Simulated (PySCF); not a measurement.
```yaml
atoms:
  - { symbol: C, position_ang: [0.1356, -0.9283, -1.6248] }
  - { symbol: N, position_ang: [1.1956, -1.1310, -0.8572] }
  - { symbol: Si, position_ang: [1.8366, -0.1799, 0.5257] }
  - { symbol: P, position_ang: [-0.8766, 0.5283, -1.4047] }
  - { symbol: Si, position_ang: [-1.7208, 0.7785, 0.6915] }
  - { symbol: H, position_ang: [1.7649, -1.9284, -1.1477] }
  - { symbol: H, position_ang: [0.9958, -0.4017, 1.7353] }
  - { symbol: H, position_ang: [1.7999, 1.2567, 0.1347] }
  - { symbol: H, position_ang: [3.2275, -0.6590, 0.7663] }
  - { symbol: H, position_ang: [-2.0759, 0.0451, -1.9907] }
  - { symbol: H, position_ang: [-1.8877, -0.5153, 1.4228] }
  - { symbol: H, position_ang: [-0.8442, 1.6728, 1.5068] }
  - { symbol: H, position_ang: [-3.0618, 1.4174, 0.5226] }
```

Geometry: PBE0-D3(BJ)/def2-SVP.

Theory: PBE0/pcSseg-1, SCF density, gas phase, non-relativistic (PySCF 2.14.0).

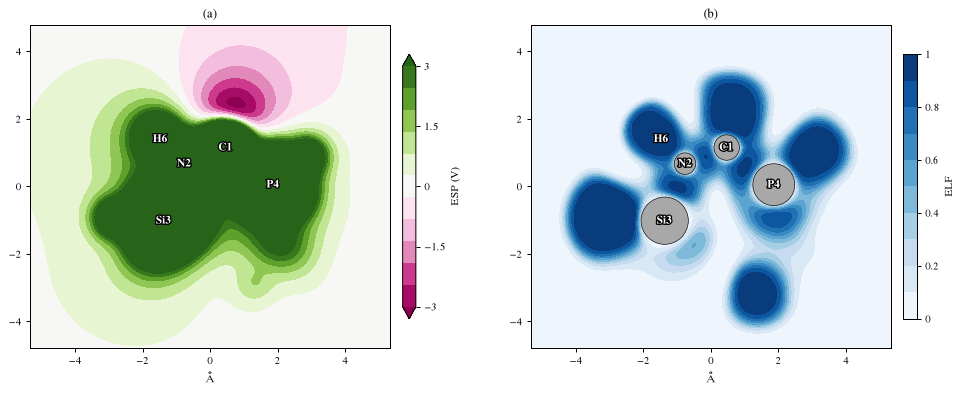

CH₈NPSi₂ (SMILES [SiH3]N[C]P[SiH3]). (a) electrostatic potential; (b) ELF on the plane of atoms C1, N2 and H6. Grey discs cover the atomic cores in the ELF map.

Q: What does the map show?

A: The section cuts through C, N, Si, P and H sites. C–N (1.32 Å): the ELF peaks at about 0.90 between the atoms, as expected for localised, covalent bonding. C–P (1.79 Å): the ELF peaks at about 0.95 between the atoms, as expected for a covalent bond. Si–N (1.80 Å): the ELF peaks at about 0.95 between the atoms (a shared but strongly polarised pair). N–H (1.02 Å): the ELF climbs to about 1 towards the hydrogen, as it does in any bond to H; an ordinary covalent bond to hydrogen. The ELF also peaks beside C1, away from the bonds: lone-pair regions. Outside the dense part of the molecule the potential is most negative (−3.2 V) near C1.

Run time: the PBE0/pcSseg-1 NMR shielding run behind this (13 atoms in its input) took 34 s of wall time on one thread of Arm Neoverse N1, with a peak memory of 0.74 GiB. The host was shared, so the time is rough.
